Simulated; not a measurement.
# The vacancy V_Ga in GaN (F-43m) at charge 0, part 2 of 2

Wanted: the geometry of V_Ga at charge 0 in GaN (F-43m), and the states that it brings. We take a cell of 36 host atoms with 1 Ga taken out.

Plane-wave PAW DFT, r2SCAN; relaxation and single points of a defect supercell.

So far: Starting point; Relaxation, r2SCAN.

## Step 2: Relaxation, r2SCAN (continued)

Level of this step: plane-wave PAW DFT, r2SCAN; relaxation of all atoms of a defect supercell; PAW set soft_1.

The steps of the relaxation:

| step | energy less that of the first step (eV) | largest force component (eV/Å) |
| --- | --- | --- |
| 1 | 0.0000 | 1.6376 |
| 2 | -1.2509 | 0.7357 |
| 3 | -1.5434 | 0.1498 |
| 4 | -1.5486 | 0.1297 |
| 5 | -1.5378 | 0.2021 |
| 6 | -1.5546 | 0.0736 |
| 7 | -1.5573 | 0.0231 |
| 8 | -1.5576 | 0.0189 |

Relaxation step 5 was tried and not accepted.

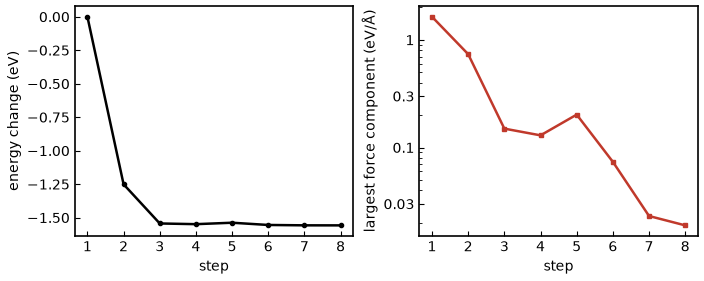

Energy and largest force along the relaxation.

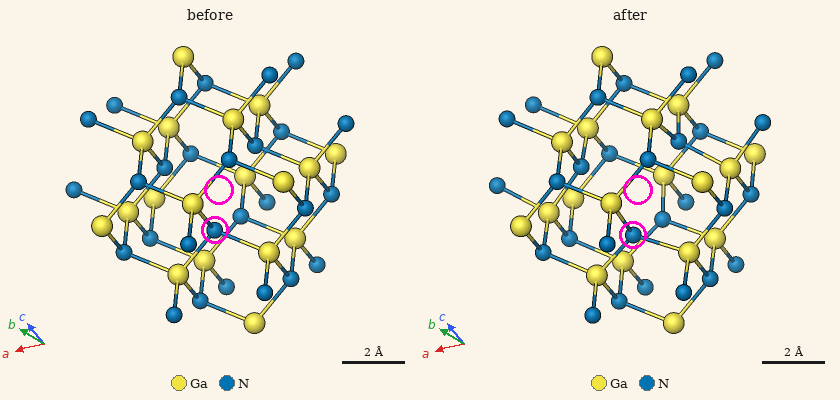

Before and after: the atoms that start within 5 Å of the centre. N28, which moves most, is ringed if it is among them. A ring with no atom in it marks the empty centre.

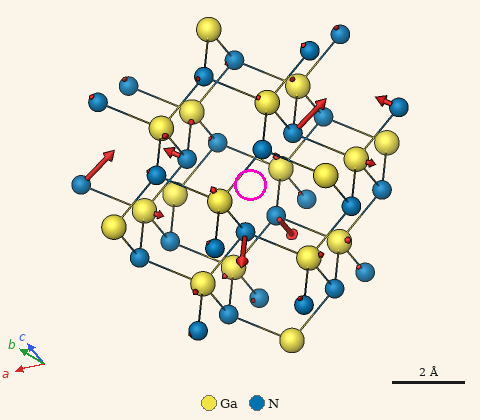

Displacements in the relaxation from the typed sites near the centre, exaggerated, the mean shift taken out; the longest in the cell stands for 0.23 Å. A ring marks the centre wherever it is empty.

The atoms that moved most (Å, from the sites as typed, ahead of the random displacement, the mean shift of all atoms taken out):

| atom | dx | dy | dz | length |
| --- | --- | --- | --- | --- |
| N28 | -0.128 | -0.131 | 0.132 | 0.225 |
| N24 | -0.128 | 0.131 | -0.131 | 0.225 |
| N12 | 0.107 | -0.126 | -0.126 | 0.208 |
| N29 | 0.055 | 0.052 | 0.052 | 0.091 |
| Ga11 | -0.025 | -0.032 | -0.032 | 0.052 |
| Ga32 | 0.035 | -0.002 | 0.011 | 0.037 |
| Ga19 | 0.035 | 0.011 | -0.001 | 0.037 |
| Ga23 | 0.000 | -0.030 | -0.008 | 0.031 |

Final coordinates:

```xyz
35
Lattice="0.0000 4.4982 4.4982 6.7473 0.0000 6.7473 6.7473 6.7473 0.0000" Properties=species:S:1:pos:R:3 pbc="T T T"
Ga   -0.0015   -0.0020   -0.0005
N     1.1348    1.1246    1.1213
Ga    2.2561    2.2428   -0.0062
N     3.3716    3.3735    1.1244
Ga    4.4819    4.5073    0.0168
N     5.6203    5.6164    1.1146
Ga    2.2605    0.0112    2.2433
N     3.3702    1.1247    3.3822
Ga    4.4817    2.2659    2.2584
N     5.6201    3.3636    3.3675
Ga    6.7210    4.4615    2.2125
N     7.9774    5.4923    3.2435
Ga    4.4983    0.0011    4.4993
N     5.6263    1.1277    5.6259
Ga    6.7459    2.2484    4.4963
N     7.8822    3.3703    5.6227
Ga    9.0081    4.4921    4.5094
N    10.1178    5.6311    5.6229
Ga    0.0337    2.2559    2.2433
N     1.1333    3.3791    3.3760
Ga    2.2439    4.4993    2.2501
N     3.3791    5.6175    3.3684
Ga    4.4967    6.7129    2.2370
N     5.4938    7.9988    3.2385
Ga    2.2259    2.2320    4.5092
N     3.3888    3.3831    5.6161
Ga    4.4965    4.4858    4.4640
N     5.4934    5.4875    5.7500
N     7.9252    7.9192    5.6701
Ga    4.4927    2.2511    6.7492
N     5.6334    3.3758    7.8738
Ga    6.7810    4.4921    6.7541
N     7.8806    5.6252    7.8771
Ga    8.9734    6.7583    6.7301
N    10.1364    7.8650    7.8813
```

The largest force component ends at 0.0189 eV/Å, within the tolerance of 0.02 eV/Å. The energy fell by 1.56 eV, counted from the randomly displaced start.

Neighbours of the ideal centre at the end:

| atom | distance (Å) |
| --- | --- |
| N29 | 2.033 |
| N12 | 2.159 |
| N24 | 2.174 |
| N28 | 2.174 |
| Ga11 | 3.129 |
| Ga25 | 3.152 |
| Ga34 | 3.152 |
| Ga19 | 3.190 |
| Ga32 | 3.190 |
| Ga23 | 3.191 |
| Ga27 | 3.191 |
| Ga7 | 3.193 |
| Ga17 | 3.193 |
| Ga5 | 3.199 |
| Ga9 | 3.199 |

## Step 3: Single point

The relaxed structure is kept and the sampling changed to a 2×2×2 shifted mesh. This run also reports how far each state near the gap is spread, and the spin density at the nuclei.

The sampling is now a 2×2×2 shifted mesh.

The input, q0_M1.point/input.yaml:

```yaml
crystal:
  checkpoint: "../q0_M1.relax.run"
  host: checkpoint
basis:
  ecutwfc: 500
  xc_grid: 2
hamiltonian:
  xc: r2scan
  pseudopotentials: { kind: paw, paw: { folder: soft_1 } }
kpoints:
  mp_grid: { grid: [2, 2, 2], shift: [0.5, 0.5, 0.5] }
magnetization:
  spin_polarized: true
  initial_magnetization: 1
  spin_locking: { lock_magnetization: hard }
scf:
  occupations: { method: fermi_dirac, width: 0.01 }
  max_iter: 60
output:
  forces: true
  eigenvalues: true
  charged_corrections:
    epsilon: 6.0
    static_epsilon: 10.56
    defect_position: [0.5, 0.333333, 0.666667]
  eigenstates: { localisation: true }
  populations: true
  efg: {}
  band_densities: [{ bands: [v1, v1] }, { bands: [c1, c1] }]
  write_density: true
  write_potential: true
  volumetric_format: npy
  elf: true
checkpoint:
  read: "../q0_M1.relax.run"
  write: "../q0_M1.point.run"
  compress: false
  write_wavefunctions: false
  write_every: 100000
```

Started as:

```
$ dft run input.yaml --threads 8 --pin off --max-ram 15073MiB --backend cpu --events-out ev --progress --plain --runs-dir out
```

Numbers of over 12 decimals in the logs are rounded to 6 here.

Log:

```text
[...]
crystal.checkpoint: the structure is that of <dir>, a `relax` run, at its step 8: its result, under r2scan at a charge of 0 e; 35 atoms read, 0 with a starting moment; crystal.structure_sha256 for this input is
[...]
Crystal: 35 atoms, lattice volume = 409.569 Å³
Basis set: ecut = 500 eV, 10411 PW (Γ), exchange–correlation on 96×144×144 points (8 copies of the dense FFT grid, shifted against one another)
Bands: 191, of which v1, the nominal top of the filled ones, is band 156 counted from 1 (155 counted from 0)
Symmetry: 1 space group operations
[...]
k-points: 4 of 8 (time reversal used)
[...]
Stability of the state it starts from, as read at its close in the collinear treatment: not read, because the mixer in use, unlike msr1, does not test its closes by its own steps (another_mixer); its run was given moments
Starting moments: Σ|m| = 1 μB on 35 of 35 sites; this step starts from the density that it was given
[...]
SCF iter  11: F=-71377.272724 eV  HF=-71377.272724 eV  |F-HF|=1.99e-8  |Δ(HF+E_count)|=   6.37e-8  Δρ=2.48e-6 (↑2.25e-6 ↓2.48e-6)  dr2=8.15e-8  dr2_τ=6.76e-10  dr2_m=1.88e-9  M=1.000 μB ∫|m|=3.031 μB  ethr=3.22e-11  ⟨swp⟩=8.4  Hψ=9053  notcnv=0
SCF 1 converged in 11 iterations: F = -71377.272724 eV  dr2 = 8.15e-8
[...]
this state was not tested for a lower state beside it, because the mixer in use, unlike msr1, does not test its closes by its own steps (another_mixer; see scf.mixing.algorithm and scf.lower_state_search)
SCF converged after 11 iterations
Magnetization: 1.0000 μB (156.0000 up, 155.0000 down)
Absolute magnetization: 3.0405 μB (∫|ρ↑−ρ↓|, with the PAW one-centre terms)
[...]
Per-site moments (μB) at R_I (Å): [(6.945029597107284e-5, 0.802493), (0.000935452, 0.798939), (9.39039399048639e-5, 0.801887), [... 32 left out ...]
Free energy (F): -71377.272724 eV
[...]
Internal energy: -71377.272724 eV  (E = F + TS)
E sigma→0 (E₀):  -71377.272724 eV
Fermi energy:    9.184077 (↑ 9.399368, ↓ 9.114316) eV
[...]
--- Forces (eV/Å), atoms counted from 1 ---
  atom   1  Ga     0.03741220     0.00885475     0.01645303
  atom   2  N     -0.04474850    -0.02504140    -0.03473024
  [... 8 atoms left out ...]
  atom  11  Ga     0.02246756    -0.08606041    -0.08472314
  atom  12  N     -0.02410894    -0.06443894    -0.06452048
  [... 6 atoms left out ...]
  atom  19  Ga     0.06116376     0.06963615    -0.01742784
  [... 3 atoms left out ...]
  atom  23  Ga    -0.00395437    -0.02836719    -0.06754343
  atom  24  N     -0.00785264     0.01922858     0.03044936
  atom  25  Ga     0.01960581    -0.03398059     0.07796457
  [... 2 atoms left out ...]
  atom  28  N     -0.00509400     0.02869712     0.01912877
  atom  29  N     -0.04272614     0.19958077     0.19979765
  [... 2 atoms left out ...]
  atom  32  Ga     0.06069581    -0.01319248     0.06646488
  [... 1 atom left out ...]
  atom  34  Ga     0.01904425     0.07654855    -0.03480221
  [... 1 atom left out ...]
  max |Σ_I F_I| component: 2.38e-3 eV/Å
--- PAW observables at the nuclei: V_zz in 10²¹ V/m², potentials from the cell's mean, atoms counted from 1 ---
  [... 20 lines on atoms farther from the defect left out ...]
  atom  11  Ga V_zz =    -3.314970   η = 0.4657   by run symmetry: allowed
            electrostatic potential = -4134.713379 V   contact ρ = 191345.162026 e/Å³   contact ρ_s (e/Å³): all electrons +0.789610, valence +0.775210
  atom  12  N  V_zz =    +6.274504   η = 0.0503   by run symmetry: allowed
[...]
atom  19  Ga V_zz =    +2.501707   η = 0.6371   by run symmetry: allowed
[...]
atom  23  Ga V_zz =    +2.161987   η = 0.5576   by run symmetry: allowed
[...]
atom  24  N  V_zz =    +6.623349   η = 0.0124   by run symmetry: allowed
[...]
atom  25  Ga V_zz =    -4.319613   η = 0.3390   by run symmetry: allowed
[...]
atom  28  N  V_zz =    +6.625591   η = 0.0128   by run symmetry: allowed
[...]
atom  29  N  V_zz =    +1.665772   η = 0.2352   by run symmetry: allowed
[...]
atom  32  Ga V_zz =    +2.495890   η = 0.6373   by run symmetry: allowed
[...]
atom  34  Ga V_zz =    -4.318897   η = 0.3384   by run symmetry: allowed
[...]
--- Band table (eV; the first three rows and the last of 8) ---
[...]
[... further k-points left out ...]
--- Löwdin populations: 35 sites ---
  site symbol       q [e]    m [muB]
     0     Ga     12.1558     0.0000
     1      N      5.8063     0.0013
  [... 8 atoms left out ...]
    10     Ga     12.1595     0.0266
    11      N      5.5987    -0.7501
  [... 6 atoms left out ...]
    18     Ga     12.1573    -0.0253
  [... 3 atoms left out ...]
    22     Ga     12.1600    -0.0286
    23      N      5.5744     0.8238
    24     Ga     12.1669     0.0009
  [... 2 atoms left out ...]
    27      N      5.5743     0.8240
    28      N      5.7427    -0.0757
  [... 2 atoms left out ...]
    31     Ga     12.1573    -0.0253
  [... 1 atom left out ...]
    33     Ga     12.1669     0.0009
  [... 1 atom left out ...]
  spilling = 0.001796 (of n_electrons = 311.000000)
--- Band densities, each state counted as filled ---
  window                                       electrons  max residual (eV)  cut levels
  bands: [v1, v1]                    1.000000 + 1.000000             7.7e-5           0
  bands: [c1, c1]                    1.000000 + 1.000000             4.9e-4           0
```

Elapsed: 98 s, on 8 threads of Arm Neoverse N1, shared host; peak memory 3.9 GiB.

Under r2SCAN at a 2×2×2 shifted mesh the largest force component on this structure is 0.20 eV/Å, so it isn't at rest in these settings.

States next to the filling edge at the first k-point, on the run's own zero (eigenstates.tsv). The participation number counts the atoms that a state is spread over, of 35; bands count from 0.

| spin | band | energy (eV) | occupation | participation | largest share on | share |
| --- | --- | --- | --- | --- | --- | --- |
| down | 149 | 7.844 | 1.00 | 22.5 | N29 | 0.08 |
| down | 150 | 7.886 | 1.00 | 21.0 | N26 | 0.07 |
| down | 151 | 8.176 | 1.00 | 20.1 | N31 | 0.08 |
| down | 152 | 8.385 | 1.00 | 22.8 | N29 | 0.07 |
| down | 153 | 8.571 | 1.00 | 19.3 | N14 | 0.08 |
| down | 154 | 8.624 | 1.00 | 3.5 | N29 | 0.51 |
| down | 155 | 9.611 | 0.00 | 5.6 | N24 | 0.28 |
| down | 156 | 10.222 | 0.00 | 3.9 | N28 | 0.35 |
| down | 157 | 12.076 | 0.00 | 33.7 | N4 | 0.04 |
| down | 158 | 14.035 | 0.00 | 32.2 | Ga21 | 0.05 |
| down | 159 | 14.187 | 0.00 | 27.6 | Ga21 | 0.06 |
| up | 150 | 7.801 | 1.00 | 21.5 | N16 | 0.08 |
| up | 151 | 7.923 | 1.00 | 19.8 | N26 | 0.09 |
| up | 152 | 8.150 | 1.00 | 22.2 | N31 | 0.07 |
| up | 153 | 8.253 | 1.00 | 21.6 | N29 | 0.08 |
| up | 154 | 8.659 | 1.00 | 22.3 | N29 | 0.07 |
| up | 155 | 8.765 | 1.00 | 4.9 | N29 | 0.42 |
| up | 156 | 10.011 | 0.00 | 2.6 | N12 | 0.59 |
| up | 157 | 12.058 | 0.00 | 33.8 | N4 | 0.04 |
| up | 158 | 14.009 | 0.00 | 32.1 | Ga21 | 0.05 |
| up | 159 | 14.205 | 0.00 | 27.2 | Ga21 | 0.07 |
| up | 160 | 14.245 | 0.00 | 30.5 | Ga21 | 0.05 |

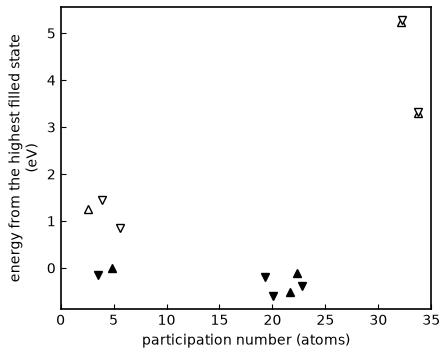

States next to the filling edge at the first k-point: energy against spread. Filled marks are occupied, open marks empty; triangles up and down are the spins.

Under r2SCAN at the first k-point of a 2×2×2 shifted mesh, the highest filled state is spin up, spread over 5 of 35 atoms, and the lowest empty one, 0.85 eV above it, is spin down, spread over 6 of 35 atoms.

Löwdin populations of the atoms near the centre, and their excess over far atoms of the same element, which can also hold differences between inequivalent host sites (the log counts sites from 0):

| atom | distance from the centre (Å) | electrons | excess |
| --- | --- | --- | --- |
| N29 | 2.03 | 5.743 | -0.060 |
| N12 | 2.16 | 5.599 | -0.204 |
| N24 | 2.17 | 5.574 | -0.228 |
| N28 | 2.17 | 5.574 | -0.228 |
| Ga11 | 3.13 | 12.160 | 0.000 |
| Ga25 | 3.15 | 12.167 | 0.008 |
| Ga34 | 3.15 | 12.167 | 0.008 |
| Ga19 | 3.19 | 12.157 | -0.002 |

The largest moments in the atoms' spheres: N28 0.57, N24 0.57, N12 -0.52, N31 0.07, N29 -0.05, N35 0.05 μB.

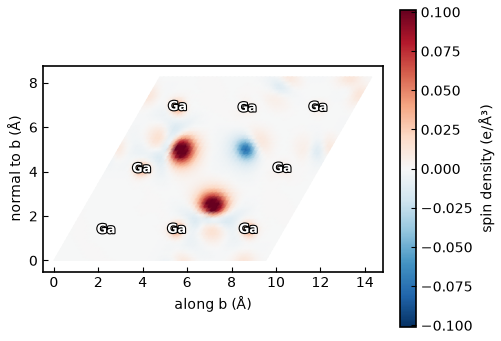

Spin density in the bc plane at fractional x = 0.500, through the centre, with atoms of Ga within 0.45 Å of it.

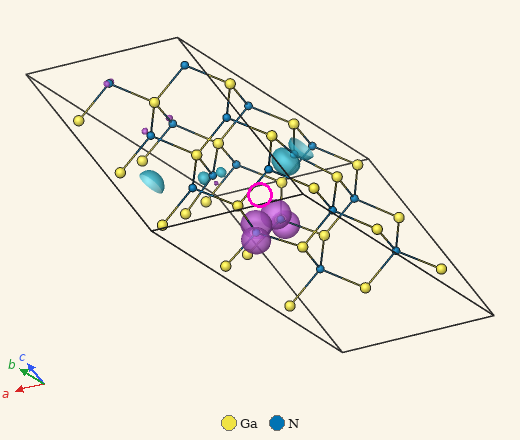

Surfaces of spin density = ±0.14 e/Å³, which hold about 50 % of the integral of its size. The two colours are the two signs. A ring marks the centre wherever it is empty.

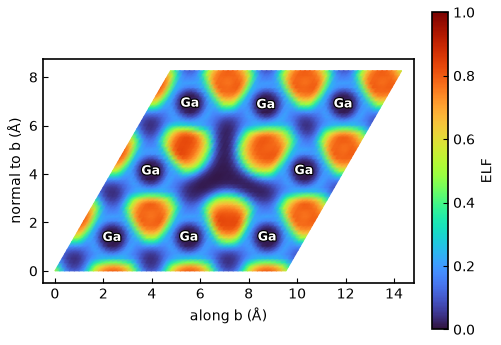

ELF in the bc plane at fractional x = 0.500, through the centre, with atoms of Ga within 0.45 Å of it. It is the smooth field of the valence electrons, not physical close to the nuclei.

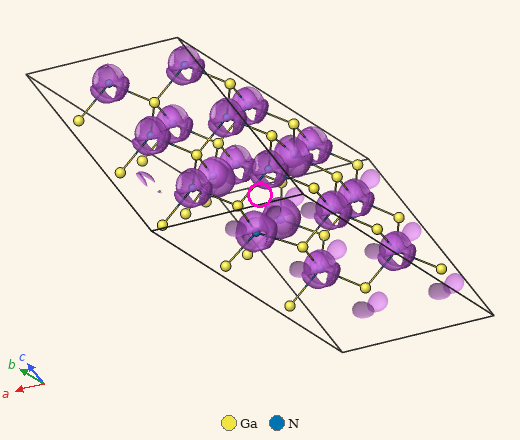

Surface of ELF = 0.8. A ring marks the centre wherever it is empty.

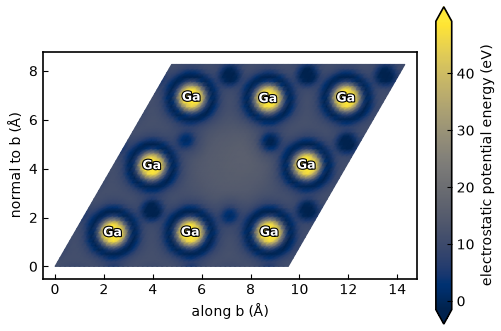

Electrostatic potential energy in the bc plane at fractional x = 0.500, through the centre, with atoms of Ga within 0.45 Å of it. With pseudopotentials it is smooth inside the atoms' cores, unlike the true potential.

## Step 4: What came out

- charge: 0
- total moment: 1.00 μB, locked in the input
- energy over the lowest state of this charge, uncorrected: 0.06 eV
- energy gained in the first finished relaxation of this state as set up: 1.56 eV, from the randomly displaced start
- largest displacement from the ideal sites: 0.23 Å
- atoms nearest to the centre: N 2.03, N 2.16, N 2.17, N 2.17, Ga 3.13, Ga 3.15, Ga 3.15, Ga 3.19, Ga 3.19, Ga 3.19, Ga 3.19, Ga 3.19, Ga 3.19, Ga 3.20 Å
- highest filled state at the first k-point: spin up, spread over 5 of 35 atoms
- lowest empty state at the first k-point: 0.85 eV above it, spin down, spread over 6 of 35 atoms
- largest moment in an atom's sphere: 0.57 μB on N28; 2 others come within a tenth of that

With three holes on this vacancy, spin 3/2 (3 μB) is the likely ground state, so this state at a lower moment may be an excited one. At charge 0 the cell relaxes by 1.56 eV from its start (a figure that depends in part on that start) in its first finished relaxation; after the last one (r2SCAN) atoms stand up to 0.23 Å from the ideal sites; at the first k-point the highest filled state is spread over 5 of 35 atoms and the lowest empty one lies 0.85 eV above it. Another run of this charge, with another spin or start, lies 0.06 eV lower under r2SCAN at a 2×2×2 shifted mesh, a margin that sampling or further relaxation can turn. The energy fell by 1.558 eV from the randomly displaced start; against the sites as typed, N28 ends farthest off, by 0.23 Å, once the mean shift is taken out. What this leaves open: the images are only 6.4 Å apart; r2SCAN makes the gap too small and tends to spread out bound carriers; force components of up to 0.20 eV/Å remain in a run at the final settings.

[Logs are printed without paths, hosts, clocks, repeated set-up lines and the standing remarks that a program may print on its own settings, such as how far it seeks lower states.]

[Hosts, paths, dates, database ids (printed as entryN), source tags and the programs' standing remarks are cut or masked in the printed files.]

[A defect's name tells the site on which it was built; relaxed atoms can leave that site.]

[For some hosts the program warned that the k-mesh of the response run may be too coarse for force constants and the static dielectric constant; such warnings are not shown here.]
